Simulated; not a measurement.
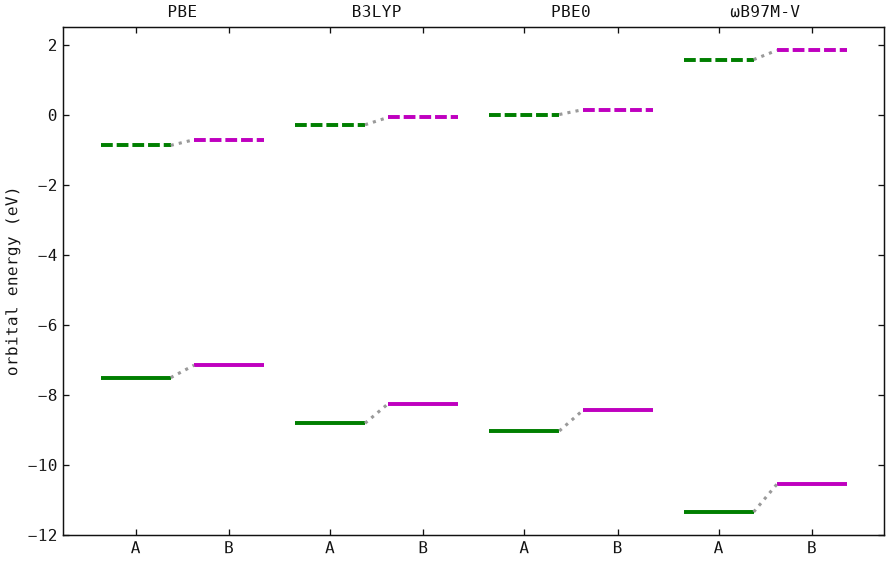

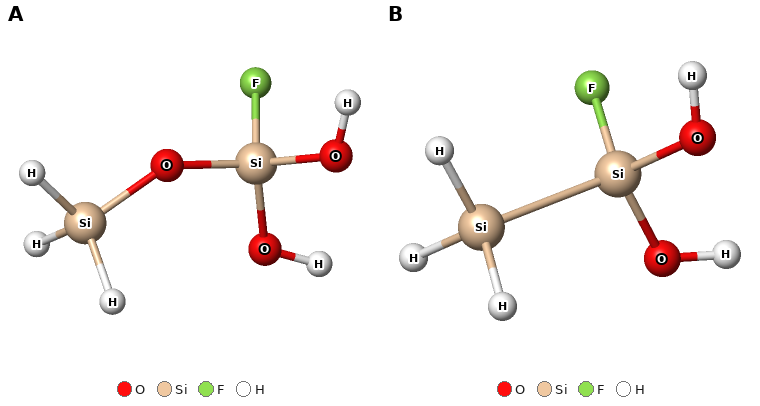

One change: A, Si₂H₅O₃F (SMILES O[Si](O)(F)O[SiH3]), becomes B, Si₂H₅O₂F (SMILES O[Si](O)(F)[SiH3]). SiH₃O (bound through O) on Si is replaced by SiH₃. HOMO (solid) and LUMO (dashed) computed in def2-TZVPP at PBE0-D4/def2-TZVP geometries, both minima by their frequencies, gas phase. Empty levels above zero depend strongly on the basis.

What does the change do to HOMO and LUMO?

Answer. PBE: the HOMO rises by 0.36 eV, the LUMO rises by 0.16 eV, and the separation goes from 6.64 to 6.44 eV. B3LYP: the HOMO rises by 0.56 eV, the LUMO rises by 0.21 eV, and the separation goes from 8.53 to 8.18 eV. PBE0: the HOMO rises by 0.58 eV, the LUMO rises by 0.14 eV, and the separation goes from 9.04 to 8.59 eV. ωB97M-V: the HOMO rises by 0.80 eV, the LUMO rises by 0.27 eV, and the separation goes from 12.92 to 12.39 eV.

Do the functionals agree on the effect?

Answer. They agree on the direction for both levels; the HOMO shift lies between 0.36 and 0.80 eV and the LUMO shift between 0.14 and 0.27 eV, while the separations themselves differ by up to 6.3 eV between functionals.

Note: one conformer of each flexible molecule.
